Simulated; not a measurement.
# Electronic density of states of amorphous Si at 2.22 g/cm³ by PBE, PBEsol and r²SCAN

Amorphous Si at 2.22 g/cm³. The cell has 80 atoms. It was melted and quenched with a classical force field, then relaxed with PBE. The same atoms were then run with PBE, PBEsol and r²SCAN, each at the Γ point alone. Each curve has its zero at its own highest filled level.

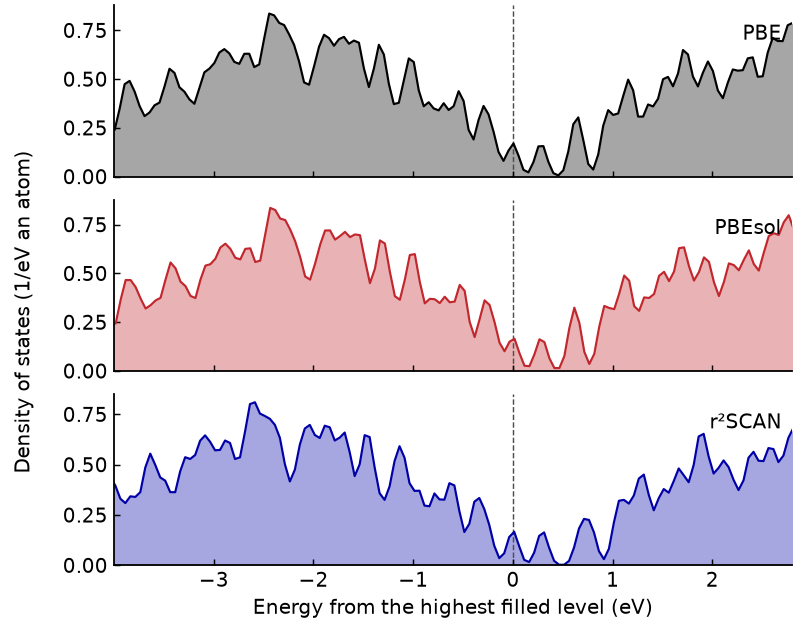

| functional | gap (eV) |
| --- | --- |
| PBE | 0.28 |
| PBEsol | 0.28 |
| r²SCAN | 0.30 |

From PBE to r²SCAN the gap grows by 0.02 eV, from 0.28 to 0.30 eV.

Values given without a source come from calculations.

Measured cost of the runs behind these results (SCF and DOS, Si, 80 atoms, k-mesh 1×1×1), all on 4 threads of Intel Xeon at 2.50GHz (Skylake/Cascade Lake), shared host:

| level | cutoff | wall time |
| --- | --- | --- |
| PBE | 420 eV | 37 s |
| r2SCAN | 500 eV | 86 s |
| PBEsol | 420 eV | 25 s |
